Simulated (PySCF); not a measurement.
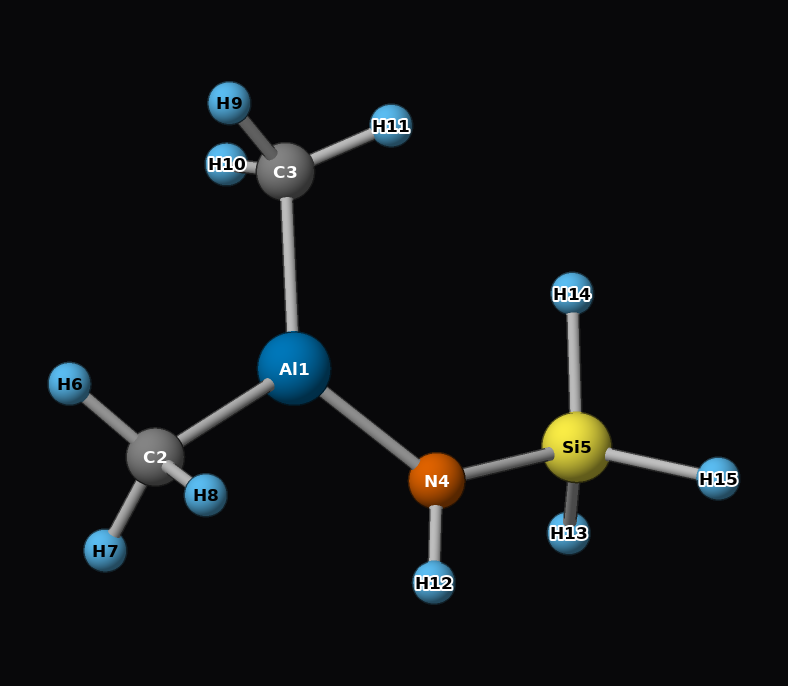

The questions are on isotropic NMR shieldings of the H atoms. The geometry was computed by an optimisation with PBE0-D3(BJ)/def2-SVP. No frequency run is at hand to confirm it as a minimum. Level of theory: GIAO B3LYP/pcSseg-1 (pcSseg-2 on Al) NMR shielding, non-relativistic, gas phase (PySCF 2.14.0).

List the isotropic NMR shieldings of the H atoms.

| atom | σ (ppm) |
| --- | --- |
| H6 | 31.89 |
| H7 | 31.82 |
| H8 | 31.79 |
| H9 | 31.86 |
| H10 | 31.73 |
| H11 | 31.40 |
| H12 | 30.90 |
| H13 | 26.73 |
| H14 | 26.76 |
| H15 | 26.73 |

The B3LYP/pcSseg-1 Al:pcSseg-2 NMR shielding run behind this (15 atoms in its input) took 11 s on one thread of Intel Xeon 6975P-C, with a peak memory of 0.99 GiB. The host was shared, so the time is rough.
